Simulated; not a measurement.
# bcc V(110) / bcc Cr(110) interface: specific resistance, part 2 of 2

Aim: the specific resistance of the bcc V(110) / bcc Cr(110) interface.

unnamed code; plane-wave DFT, PBE, PAW files; ballistic transport by layer matching (Landauer), zero bias; PAW set soft_1 (the session's first sound run).

So far, twice the interface resistance (2AR, or 2AR* for magnets) (fΩ m²): step 3 (resistance: PBE) 1.55; step 5 (least span asked of the mesh across the current 40 Å) 1.63.

### 6. Transmission: LDA

The functional changes to LDA at the same atoms, which shifts d bands against the Fermi level. To save time only the energies from -0.06 to 0.06 eV are solved. The mesh is 50×50 and the cutoff, the files' own for this level, 420 eV.

This step: plane-wave DFT, LDA, PAW files; ballistic transport by layer matching (Landauer), zero bias; PAW set soft_1.

input.yaml reads:

```yaml
crystal:
  lattice:
    - [1.477475, -2.0894651831, 0.0]
    - [1.477475, 2.0894651831, 0.0]
    - [0.0, 0.0, 41.8617830098]
  atoms:
    - { symbol: V, position: [0.0, 0.0, 0.0238881368] }
    - { symbol: V, position: [0.5, 0.5, 0.0774892461] }
    - { symbol: V, position: [0.0, 0.0, 0.1310903554] }
    - { symbol: V, position: [0.5, 0.5, 0.1846914647] }
    - { symbol: V, position: [0.0, 0.0, 0.238292574] }
    - { symbol: V, position: [0.5, 0.5, 0.2918936833] }
    - { symbol: V, position: [0.0, 0.0, 0.3454947926] }
    - { symbol: V, position: [0.5, 0.5, 0.3990959019] }
    - { symbol: V, position: [0.0, 0.0, 0.4526970112] }
    - { symbol: V, position: [0.5, 0.5, 0.5062981204] }
    - { symbol: Cr, position: [0.0, 0.0, 0.5562981204] }
    - { symbol: Cr, position: [0.5, 0.5, 0.6026970112] }
    - { symbol: Cr, position: [0.0, 0.0, 0.6490959019] }
    - { symbol: Cr, position: [0.5, 0.5, 0.6954947926] }
    - { symbol: Cr, position: [0.0, 0.0, 0.7418936833] }
    - { symbol: Cr, position: [0.5, 0.5, 0.788292574] }
    - { symbol: Cr, position: [0.0, 0.0, 0.8346914647] }
    - { symbol: Cr, position: [0.5, 0.5, 0.8810903554] }
    - { symbol: Cr, position: [0.0, 0.0, 0.9274892461] }
    - { symbol: Cr, position: [0.5, 0.5, 0.9738881368] }
kpoints:
  mp_grid: { grid: [15, 15, 1] }
hamiltonian:
  xc: lda
  pseudopotentials: { kind: paw, paw: { folder: soft_1 }, xc_functional: pbe }
scf:
  occupations: { method: fermi_dirac, width: 0.1 }
output:
  transmission:
    leads: [[4, 5], [14, 15]]
    kmesh: [50, 50]
    e_range: [-0.06, 0.06]
    de: 0.04
  write_potential: true
  write_density: true
  volumetric_format: npy
```

Started as:

```sh
$ dft run input.yaml --threads 4 --pin off --max-ram 15360MiB --backend cpu --events-out ev --progress --plain --runs-dir out
```

Numbers of over 12 decimals in the logs are rounded to 6 here.

Log:

```text
[...]
Crystal: 20 atoms, lattice volume = 258.466 Å³
Basis set: ecut = 420 eV, 5013 PW (Γ)
Bands: 162, of which v1, the nominal top of the filled ones, is band 135 counted from 1 (134 counted from 0)
Symmetry: 8 space group operations
[...]
k-points: 64 of 225
[...]
SCF iter   1: F=—  HF=-61880.230803 eV  |F-HF|=—  |Δ(HF+E_count)|=         —  Δρ=3.15e-1  dr2=1.01e4  ethr=3.10e-3  ⟨swp⟩=5.6  Hψ=35565  notcnv=0
[...]
SCF iter  12: F=-61833.928702 eV  HF=-61833.928702 eV  |F-HF|=1.32e-8  |Δ(HF+E_count)|=   4.23e-9  Δρ=7.97e-7  dr2=1.35e-8  ethr=1.83e-11  ⟨swp⟩=1.0  Hψ=24924  notcnv=0
SCF 1 converged in 12 iterations: F = -61833.928702 eV  dr2 = 1.35e-8
[...]
transmission: 1956 of 19530 steps passed
transmission: 3912 of 19530 steps passed
[...]
transmission: 19530 of 19530 steps passed
SCF converged after 12 iterations
Free energy (F): -61833.928702 eV
[...]
Internal energy: -61833.140475 eV  (E = F + TS)
E sigma→0 (E₀):  -61833.534588 eV
Entropy (-TS):   -0.788227 eV (-39.411 meV/atom)
Fermi energy:    16.869259 eV
[...]
--- Band table (eV; the first three rows and the last of 64) ---
  k-point 0: bands = [... 131 lower, 16.6818, 16.7126, 16.7776, 16.7789, 16.8791, 16.8819, 16.9429, 16.9455, ... 23 higher]
  k-point 1: bands = [... 131 lower, 16.6946, 16.7018, 16.7864, 16.8449, 16.8767, 16.9175, 16.9342, 16.9509, ... 23 higher]
  k-point 2: bands = [... 131 lower, 16.6100, 16.6600, 16.7021, 16.7509, 16.7687, 16.8084, 16.8099, 16.8414, ... 23 higher]
  k-point 63: bands = [... 131 lower, 17.6179, 17.6817, 17.6858, 17.8176, 17.8371, 17.9511, 18.0290, 18.2623, ... 23 higher]
--- Transmission ---
  basis      : 55 plane waves across, 30 finite elements along
  points     : 651, standing for a mesh of 50 x 50
[...]
channels       : 1.563600e0 a spin
[...]
slowest decay  : 0.0143 /Å at (0.2800, 0.0000)
[...]
channels       : 9.328000e-1 a spin
[...]
slowest decay  : 0.0049 /Å at (0.3600, 0.1200)
  junction   : crystal 0 to crystal 1, 11.80 to 30.78 Å
    transmission   : 5.559783e-1 a spin
[...]
```

The job ended after 3.7 min (4 threads of Arm Neoverse V1, shared host; peak memory 2.4 GiB).

Numbers from this step:

```
free energy                        : -61833.9287 eV
energy at zero smearing            : -61833.5346 eV
Fermi energy                       : 16.87 eV
step of the lead's potential       : 1.5 meV
step of the upper lead's potential : 4.6 meV
```

Per spin. Transmission, zone mean against energy, zero at the Fermi level:

```csv
energy (eV),"transmission, zone mean"
-0.0600,0.553
-0.0200,0.556
0.0200,0.561
0.0600,0.558
```

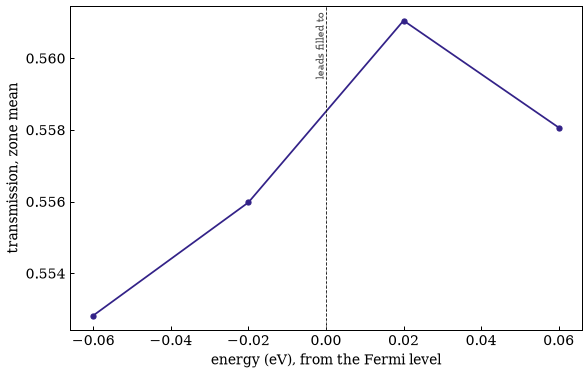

Transmission, zone mean against energy.

Over the solved energies the transmission per spin lies between 0.553 and 0.561, out of 1.54 channels of the lead on average (up to 1.62).

### 7. Resistance: LDA

This step: plane-wave DFT, LDA, PAW files; ballistic transport by layer matching (Landauer), zero bias; specific resistance of one interface, 1/T less the mean of the leads' 1/N; PAW set soft_1.

Numbers from this step:

| Quantity | Value |
| --- | --- |
| area resistance | 0.7503 fΩ m² |
| T over the leads' mean channel count | 0.4481 |
| twice the interface resistance (2AR, or 2AR* for magnets) | 1.501 fΩ m² |

Twice the interface resistance is 1.50 fΩ m² here, against 1.55 in the first run; 44.8 % of the two leads' mean channel count pass, 44.5 % before.

### 8. Transmission: r2SCAN, cutoff 500 eV

The same with r2SCAN, the dearer rung. To save time only the energies from -0.06 to 0.06 eV are solved. The mesh is 50×50 and the cutoff, the files' own for this level, 500 eV.

This step: plane-wave DFT, r2SCAN, PAW files; ballistic transport by layer matching (Landauer), zero bias; PAW set soft_1.

Edit input.yaml of step 6 so:

```diff
@@ -29,4 +29,4 @@
 hamiltonian:
-  xc: lda
-  pseudopotentials: { kind: paw, paw: { folder: soft_1 }, xc_functional: pbe }
+  xc: r2scan
+  pseudopotentials: { kind: paw, paw: { folder: soft_1 } }
 scf:
```

Log:

```text
[...]
Crystal: 20 atoms, lattice volume = 258.466 Å³
Basis set: ecut = 500 eV, 6587 PW (Γ), exchange–correlation on 80×80×1280 points (64 copies of the dense FFT grid, shifted against one another)
Bands: 162, of which v1, the nominal top of the filled ones, is band 135 counted from 1 (134 counted from 0)
Symmetry: 8 space group operations
[...]
k-points: 64 of 225
[...]
SCF iter   1: F=—  HF=-63035.318267 eV  |F-HF|=—  |Δ(HF+E_count)|=         —  Δρ=2.98e-1  dr2=8.59e3  dr2_τ=4.86e0  ethr=3.10e-3  ⟨swp⟩=5.5  Hψ=36160  notcnv=0
[...]
SCF iter  23: F=-62994.668708 eV  HF=-62994.668708 eV  |F-HF|=2.68e-8  |Δ(HF+E_count)|=   1.20e-8  Δρ=2.90e-6  dr2=3.15e-8  dr2_τ=7.62e-10  ethr=3.70e-11  ⟨swp⟩=1.0  Hψ=21352  notcnv=0
SCF 1 converged in 23 iterations: F = -62994.668708 eV  dr2 = 3.15e-8
[...]
transmission: 2150 of 21483 steps passed
transmission: 4304 of 21483 steps passed
[...]
transmission: 21483 of 21483 steps passed
SCF converged after 23 iterations
Free energy (F): -62994.668708 eV
[...]
Internal energy: -62993.935606 eV  (E = F + TS)
E sigma→0 (E₀):  -62994.302157 eV
Entropy (-TS):   -0.733102 eV (-36.655 meV/atom)
Fermi energy:    17.128976 eV
[...]
--- Band table (eV; the first three rows and the last of 64) ---
  k-point 0: bands = [... 131 lower, 16.9370, 16.9519, 17.0737, 17.0758, 17.1802, 17.1847, 17.2433, 17.2509, ... 23 higher]
  k-point 1: bands = [... 131 lower, 16.9584, 16.9803, 17.0425, 17.0628, 17.1442, 17.1465, 17.1772, 17.2160, ... 23 higher]
  k-point 2: bands = [... 131 lower, 16.8723, 16.8839, 16.9387, 16.9630, 17.0110, 17.0419, 17.1032, 17.1090, ... 23 higher]
  k-point 63: bands = [... 131 lower, 17.9189, 17.9920, 18.0489, 18.1279, 18.1319, 18.3332, 18.4472, 18.5107, ... 23 higher]
--- Transmission ---
  basis      : 63 plane waves across, 33 finite elements along
  points     : 651, standing for a mesh of 50 x 50
[...]
channels       : 1.502800e0 a spin
[...]
slowest decay  : 0.0170 /Å at (-0.4200, 0.3600)
[...]
channels       : 8.576000e-1 a spin
[...]
slowest decay  : 0.0085 /Å at (-0.3400, 0.2000)
  junction   : crystal 0 to crystal 1, 11.80 to 30.78 Å
    transmission   : 4.963494e-1 a spin
[...]
```

It took 8 min on 4 threads; peak memory 3.3 GiB; 31 min of CPU time.

This step gave:

```yaml
free_energy: -62994.6687 eV
energy_at_zero_smearing: -62994.3022 eV
fermi_energy: 17.13 eV
step_of_the_lead_s_potential: 0.4 meV
step_of_the_upper_lead_s_potential: 5.2 meV
```

Per spin. The transmission, zone mean by energy, zero at the Fermi level:

| energy (eV) | transmission, zone mean |
| --- | --- |
| -0.0600 | 0.483 |
| -0.0200 | 0.496 |
| 0.0200 | 0.501 |
| 0.0600 | 0.500 |

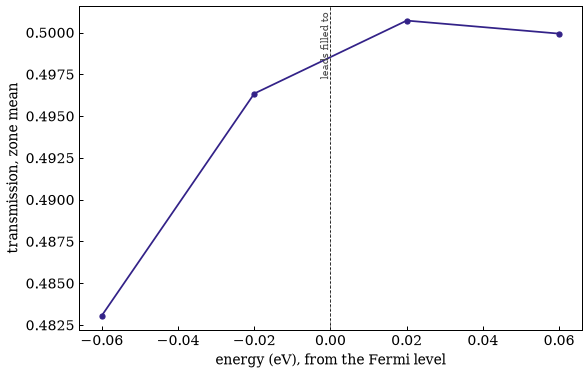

Transmission, zone mean, plotted against energy.

Over the solved energies the transmission per spin lies between 0.483 and 0.501, out of 1.48 channels of the lead on average (up to 1.54).

### 9. Resistance: r2SCAN

This step: plane-wave DFT, r2SCAN, PAW files; ballistic transport by layer matching (Landauer), zero bias; specific resistance of one interface, 1/T less the mean of the leads' 1/N; PAW set soft_1.

Numbers from this step:

```yaml
area_resistance: 0.8771 fΩ m²
t_over_the_leads_mean_channel_count: 0.4233
twice_the_interface_resistance_2ar_or_2ar_star_for_magnets: 1.754 fΩ m²
```

Twice the interface resistance is 1.75 fΩ m² here, against 1.55 in the first run; 42.3 % of the two leads' mean channel count pass, 44.5 % before.

### 10. Transmission: PBE on the lower metal's lattice, in plane spacing 3.026 Å, lattice of V

The common lattice is now the lower metal's own, which puts all the misfit on the upper one. To save time only the energies from -0.06 to 0.06 eV are solved. The mesh is 50×50 and the cutoff, the files' own for this level, 420 eV.

This step: plane-wave DFT, PBE, PAW files; ballistic transport by layer matching (Landauer), zero bias; PAW set soft_1.

The cell differs from the one that the last finished run ended in (a 2.559 → 2.621 Å, b 2.559 → 2.621 Å, c 41.862 → 39.919 Å).

input.yaml reads:

```yaml
crystal:
  lattice:
    - [1.513, -2.1397051199, 0.0]
    - [1.513, 2.1397051199, 0.0]
    - [0.0, 0.0, 39.9190454848]
  atoms:
    - { symbol: V, position: [0.0, 0.0, 0.0250506992] }
    - { symbol: V, position: [0.5, 0.5, 0.0786518085] }
    - { symbol: V, position: [0.0, 0.0, 0.1322529178] }
    - { symbol: V, position: [0.5, 0.5, 0.1858540271] }
    - { symbol: V, position: [0.0, 0.0, 0.2394551363] }
    - { symbol: V, position: [0.5, 0.5, 0.2930562456] }
    - { symbol: V, position: [0.0, 0.0, 0.3466573549] }
    - { symbol: V, position: [0.5, 0.5, 0.4002584642] }
    - { symbol: V, position: [0.0, 0.0, 0.4538595735] }
    - { symbol: V, position: [0.5, 0.5, 0.5074606828] }
    - { symbol: Cr, position: [0.0, 0.0, 0.5574606828] }
    - { symbol: Cr, position: [0.5, 0.5, 0.6038595735] }
    - { symbol: Cr, position: [0.0, 0.0, 0.6502584642] }
    - { symbol: Cr, position: [0.5, 0.5, 0.6966573549] }
    - { symbol: Cr, position: [0.0, 0.0, 0.7430562456] }
    - { symbol: Cr, position: [0.5, 0.5, 0.7894551363] }
    - { symbol: Cr, position: [0.0, 0.0, 0.8358540271] }
    - { symbol: Cr, position: [0.5, 0.5, 0.8822529178] }
    - { symbol: Cr, position: [0.0, 0.0, 0.9286518085] }
    - { symbol: Cr, position: [0.5, 0.5, 0.9750506992] }
kpoints:
  mp_grid: { grid: [15, 15, 1] }
hamiltonian:
  xc: pbe
  pseudopotentials: { kind: paw, paw: { folder: soft_1 } }
scf:
  occupations: { method: fermi_dirac, width: 0.1 }
output:
  transmission:
    leads: [[4, 5], [14, 15]]
    kmesh: [50, 50]
    e_range: [-0.06, 0.06]
    de: 0.04
  write_potential: true
  write_density: true
  volumetric_format: npy
```

Log:

```text
[...]
Crystal: 20 atoms, lattice volume = 258.466 Å³
Basis set: ecut = 420 eV, 5051 PW (Γ)
Bands: 162, of which v1, the nominal top of the filled ones, is band 135 counted from 1 (134 counted from 0)
Symmetry: 8 space group operations
[...]
k-points: 64 of 225
[...]
SCF iter   1: F=—  HF=-62945.179706 eV  |F-HF|=—  |Δ(HF+E_count)|=         —  Δρ=3.11e-1  dr2=9.52e3  ethr=3.10e-3  ⟨swp⟩=5.8  Hψ=35595  notcnv=0
[...]
SCF iter  12: F=-62901.072093 eV  HF=-62901.072093 eV  |F-HF|=8.77e-9  |Δ(HF+E_count)|=   8.37e-9  Δρ=9.30e-7  dr2=9.23e-9  ethr=3.70e-11  ⟨swp⟩=12.3  Hψ=38745  notcnv=0
SCF 1 converged in 12 iterations: F = -62901.072093 eV  dr2 = 9.23e-9
[...]
transmission: 1892 of 18879 steps passed
transmission: 3782 of 18879 steps passed
[...]
transmission: 18879 of 18879 steps passed
SCF converged after 12 iterations
Free energy (F): -62901.072093 eV
[...]
Internal energy: -62900.278038 eV  (E = F + TS)
E sigma→0 (E₀):  -62900.675066 eV
Entropy (-TS):   -0.794055 eV (-39.703 meV/atom)
Fermi energy:    17.226098 eV
[...]
--- Band table (eV; the first three rows and the last of 64) ---
  k-point 0: bands = [... 131 lower, 17.3381, 17.3687, 17.4355, 17.4745, 17.4894, 17.5017, 17.5593, 17.5848, ... 23 higher]
  k-point 1: bands = [... 131 lower, 17.2427, 17.2507, 17.3551, 17.3927, 17.4183, 17.4846, 17.5393, 17.5400, ... 23 higher]
  k-point 2: bands = [... 131 lower, 17.1573, 17.1870, 17.1993, 17.2251, 17.3098, 17.3277, 17.3888, 17.4423, ... 23 higher]
  k-point 63: bands = [... 131 lower, 17.8385, 18.1163, 18.1225, 18.1374, 18.1622, 18.3563, 18.4797, 18.5548, ... 23 higher]
--- Transmission ---
  basis      : 63 plane waves across, 29 finite elements along
  points     : 651, standing for a mesh of 50 x 50
[...]
channels       : 1.707600e0 a spin
[...]
slowest decay  : 0.0199 /Å at (-0.3400, 0.1400)
[...]
channels       : 1.018400e0 a spin
[...]
slowest decay  : 0.0110 /Å at (-0.3800, 0.2000)
  junction   : crystal 0 to crystal 1, 11.33 to 29.43 Å
    transmission   : 6.690703e-1 a spin
[...]
```

Elapsed: 3.7 min, on 4 threads; peak memory 2.4 GiB; 14 min of CPU time.

This step gave:

```yaml
free_energy: -62901.0721 eV
energy_at_zero_smearing: -62900.6751 eV
fermi_energy: 17.23 eV
cell_area: 6.475 Å²
step_of_the_lead_s_potential: 0.3 meV
step_of_the_upper_lead_s_potential: 5.4 meV
```

Per spin. Transmission, zone mean against energy, zero at the Fermi level:

```
energy (eV)  transmission, zone mean
    -0.0600                    0.682
    -0.0200                    0.669
     0.0200                    0.658
     0.0600                    0.647
```

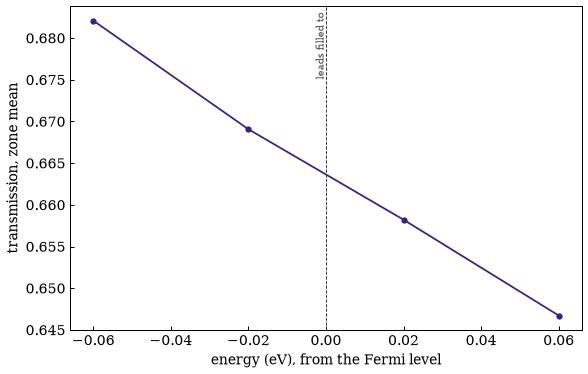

Transmission, zone mean against energy.

Over the solved energies the transmission per spin lies between 0.647 and 0.682, out of 1.69 channels of the lead on average (up to 1.80).

### 11. Resistance: PBE on the lower metal's lattice

This step: plane-wave DFT, PBE, PAW files; ballistic transport by layer matching (Landauer), zero bias; specific resistance of one interface, 1/T less the mean of the leads' 1/N; PAW set soft_1.

This step gave:

- area resistance: 0.6138 fΩ m²
- T over the leads' mean channel count: 0.4845
- twice the interface resistance (2AR, or 2AR* for magnets): 1.228 fΩ m²

Twice the interface resistance is 1.23 fΩ m² here, against 1.55 in the first run; 48.4 % of the two leads' mean channel count pass, 44.5 % before.

### 12. Transmission: PBE on the upper metal's lattice, k-mesh 16×16×1, in plane spacing 2.8839 Å

And the upper metal's lattice, which puts it on the lower one. To save time only the energies from -0.06 to 0.06 eV are solved. The mesh is 52×52 and the cutoff, the files' own for this level, 420 eV.

This step: plane-wave DFT, PBE, PAW files; ballistic transport by layer matching (Landauer), zero bias; PAW set soft_1.

The cell differs from the one that the last finished run ended in (a 2.621 → 2.498 Å, b 2.621 → 2.498 Å, c 39.919 → 43.950 Å).

input.yaml reads:

```yaml
crystal:
  lattice:
    - [1.44195, -2.0392252463, 0.0]
    - [1.44195, 2.0392252463, 0.0]
    - [0.0, 0.0, 43.9498706791]
  atoms:
    - { symbol: V, position: [0.0, 0.0, 0.0227531955] }
    - { symbol: V, position: [0.5, 0.5, 0.0763543048] }
    - { symbol: V, position: [0.0, 0.0, 0.1299554141] }
    - { symbol: V, position: [0.5, 0.5, 0.1835565234] }
    - { symbol: V, position: [0.0, 0.0, 0.2371576327] }
    - { symbol: V, position: [0.5, 0.5, 0.290758742] }
    - { symbol: V, position: [0.0, 0.0, 0.3443598513] }
    - { symbol: V, position: [0.5, 0.5, 0.3979609606] }
    - { symbol: V, position: [0.0, 0.0, 0.4515620698] }
    - { symbol: V, position: [0.5, 0.5, 0.5051631791] }
    - { symbol: Cr, position: [0.0, 0.0, 0.5551631791] }
    - { symbol: Cr, position: [0.5, 0.5, 0.6015620698] }
    - { symbol: Cr, position: [0.0, 0.0, 0.6479609606] }
    - { symbol: Cr, position: [0.5, 0.5, 0.6943598513] }
    - { symbol: Cr, position: [0.0, 0.0, 0.740758742] }
    - { symbol: Cr, position: [0.5, 0.5, 0.7871576327] }
    - { symbol: Cr, position: [0.0, 0.0, 0.8335565234] }
    - { symbol: Cr, position: [0.5, 0.5, 0.8799554141] }
    - { symbol: Cr, position: [0.0, 0.0, 0.9263543048] }
    - { symbol: Cr, position: [0.5, 0.5, 0.9727531955] }
kpoints:
  mp_grid: { grid: [16, 16, 1] }
hamiltonian:
  xc: pbe
  pseudopotentials: { kind: paw, paw: { folder: soft_1 } }
scf:
  occupations: { method: fermi_dirac, width: 0.1 }
output:
  transmission:
    leads: [[4, 5], [14, 15]]
    kmesh: [52, 52]
    e_range: [-0.06, 0.06]
    de: 0.04
  write_potential: true
  write_density: true
  volumetric_format: npy
```

Log:

```text
[...]
Crystal: 20 atoms, lattice volume = 258.466 Å³
Basis set: ecut = 420 eV, 5025 PW (Γ)
Bands: 162, of which v1, the nominal top of the filled ones, is band 135 counted from 1 (134 counted from 0)
Symmetry: 8 space group operations
[...]
k-points: 73 of 256
[...]
SCF iter   1: F=—  HF=-62945.847715 eV  |F-HF|=—  |Δ(HF+E_count)|=         —  Δρ=3.18e-1  dr2=1.20e4  ethr=3.10e-3  ⟨swp⟩=5.5  Hψ=40576  notcnv=0
[...]
SCF iter  12: F=-62901.422006 eV  HF=-62901.422006 eV  |F-HF|=1.62e-8  |Δ(HF+E_count)|=   2.08e-8  Δρ=8.18e-7  dr2=1.64e-8  ethr=3.70e-11  ⟨swp⟩=12.6  Hψ=44838  notcnv=0
SCF 1 converged in 12 iterations: F = -62901.422006 eV  dr2 = 1.64e-8
[...]
transmission: 2182 of 21793 steps passed
transmission: 4360 of 21793 steps passed
[...]
transmission: 21793 of 21793 steps passed
SCF converged after 12 iterations
Free energy (F): -62901.422006 eV
[...]
Internal energy: -62900.682408 eV  (E = F + TS)
E sigma→0 (E₀):  -62901.052207 eV
Entropy (-TS):   -0.739598 eV (-36.980 meV/atom)
Fermi energy:    17.227945 eV
[...]
--- Band table (eV; the first three rows and the last of 73) ---
  k-point 0: bands = [... 131 lower, 16.8273, 16.8380, 16.8931, 16.8941, 16.9264, 16.9379, 17.0034, 17.0250, ... 23 higher]
  k-point 1: bands = [... 131 lower, 16.7997, 16.8383, 16.8510, 16.8538, 16.9258, 16.9604, 17.0186, 17.0543, ... 23 higher]
  k-point 2: bands = [... 131 lower, 16.7366, 16.7552, 16.8116, 16.8429, 16.8841, 16.8919, 16.9298, 16.9633, ... 23 higher]
  k-point 72: bands = [... 131 lower, 17.9128, 17.9380, 18.1133, 18.1685, 18.1991, 18.2120, 18.2164, 18.3235, ... 23 higher]
--- Transmission ---
  basis      : 51 plane waves across, 31 finite elements along
  points     : 703, standing for a mesh of 52 x 52
[...]
channels       : 1.209689e0 a spin
[...]
slowest decay  : 0.0028 /Å at (0.5000, 0.4808)
[...]
channels       : 8.720414e-1 a spin
[...]
slowest decay  : 0.0368 /Å at (0.4808, 0.0962)
  junction   : crystal 0 to crystal 1, 12.30 to 32.23 Å
    transmission   : 3.768080e-1 a spin
[...]
```

The job ended after 3.6 min (4 threads; peak memory 2.6 GiB).

Numbers from this step:

```yaml
free_energy: -62901.4220 eV
energy_at_zero_smearing: -62901.0522 eV
cell_area: 5.881 Å²
step_of_the_lead_s_potential: 0.7 meV
step_of_the_upper_lead_s_potential: 1.3 meV
```

Per spin. The transmission, zone mean by energy, zero at the Fermi level:

```csv
energy (eV),"transmission, zone mean"
-0.0600,0.397
-0.0200,0.377
0.0200,0.370
0.0600,0.382
```

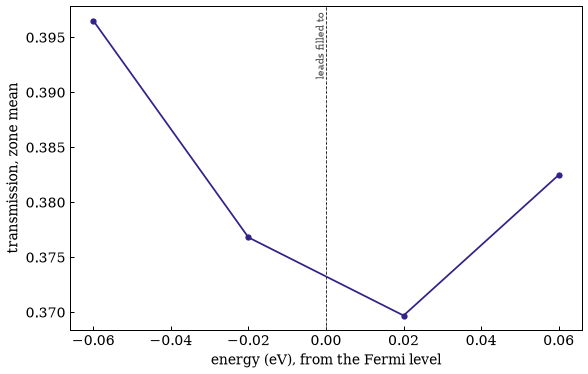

Transmission, zone mean against energy.

Over the solved energies the transmission per spin lies between 0.370 and 0.397, out of 1.20 channels of the lead on average (up to 1.27).

### 13. Resistance: PBE on the upper metal's lattice

This step: plane-wave DFT, PBE, PAW files; ballistic transport by layer matching (Landauer), zero bias; specific resistance of one interface, 1/T less the mean of the leads' 1/N; PAW set soft_1.

This step gave:

```
area resistance                                           : 1.231 fΩ m²
T over the leads' mean channel count                      : 0.3711
twice the interface resistance (2AR, or 2AR* for magnets) : 2.462 fΩ m²
```

Twice the interface resistance is 2.46 fΩ m² here, against 1.55 in the first run; 37.1 % of the two leads' mean channel count pass, 44.5 % before.

### 14. Outcome

| Quantity | Value |
| --- | --- |
| 2AR, PBE | 1.55 fΩ m² |
| 2AR, LDA | 1.50 fΩ m² |
| 2AR, r2SCAN | 1.75 fΩ m² |
| 2AR, PBE on the lower metal's lattice | 1.23 fΩ m² |
| 2AR, PBE on the upper metal's lattice | 2.46 fΩ m² |

What this shows: One interface gives 2AR = 1.55 fΩ m² (PBE). The functionals span 1.50 to 1.75 fΩ m². A mesh a third as fine gives 1.63 against 1.55 fΩ m². With a misfit of 4.8 %, the choice of the common lattice gives 1.23 on the lower metal's and 2.46 fΩ m² on the upper one's. The formula assumes diffuse scattering between interfaces; layers sit on ideal sites at each metal's own atomic volume. The runs have no spin polarisation, although Cr can order magnetically, which would change the channels.

[Logs are printed without paths, hosts, clocks, repeated set-up lines and the standing remarks that a program may print on its own settings, such as how far it seeks lower states.]

[Hosts, paths, dates, database ids (printed as entryN), source tags and the programs' standing remarks are cut or masked in the printed files.]
